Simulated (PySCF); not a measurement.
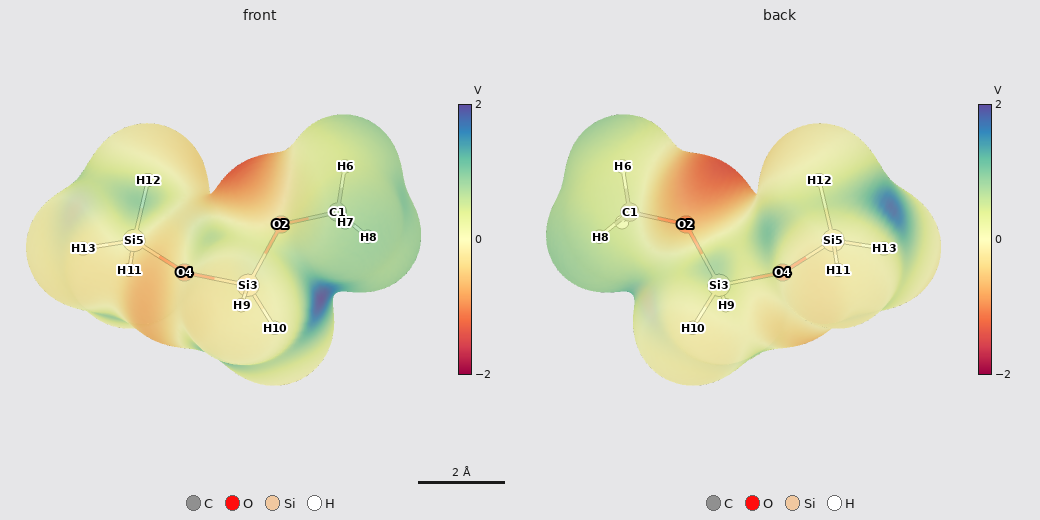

The picture shows: CH₈O₂Si₂ (SMILES CO[SiH2]O[SiH3]). The electrostatic potential painted on the density surface at 0.002 e/bohr³, seen from the front and from behind; red is negative and blue positive.

Geometry: GFN2-xTB.

Method: PySCF 2.14.0, B3LYP/pcSseg-1, SCF density, in a benzene solvent model, non-relativistic.

The calculation's input:

```
{"job": {"xc": "B3LYP", "basis": "pcSseg-1", "solvent": "benzene", "kind": "nmr", "pop": true}, "charge": 0, "multiplicity": 1}
C     -2.416785     0.284351     0.564367
O     -1.037988     0.226720     0.374128
Si    -0.226109    -0.300751    -0.922571
O      1.327056    -0.117702    -0.549190
Si     2.643195     0.020330     0.383114
H     -2.605134     0.717968     1.547281
H     -2.891210     0.905290    -0.199745
H     -2.858797    -0.714383     0.521039
H     -0.465594     0.536988    -2.095180
H     -0.475269    -1.720553    -1.167826
H      3.189472    -1.328840     0.531930
H      2.282603     0.593437     1.678172
H      3.530170     0.897630    -0.378358
```

Launched as:

```sh
OMP_NUM_THREADS=1 python ens_run.py task.json out
```

Where is the surface potential most negative and most positive?

The most negative region (about −1.3 V, or −30 kcal/mol for a unit charge) lies over O2, the most positive (about +1.8 V, or +42 kcal/mol for a unit charge) over Si3 and Si5. O2 is a likely acceptor of a hydrogen bond.

The B3LYP/pcSseg-1 NMR shielding run behind this (13 atoms in its input) took 70 s of wall time on one thread of Intel Xeon at 2.5 GHz, with a peak memory of 0.71 GiB. The host was shared, so the time is rough.
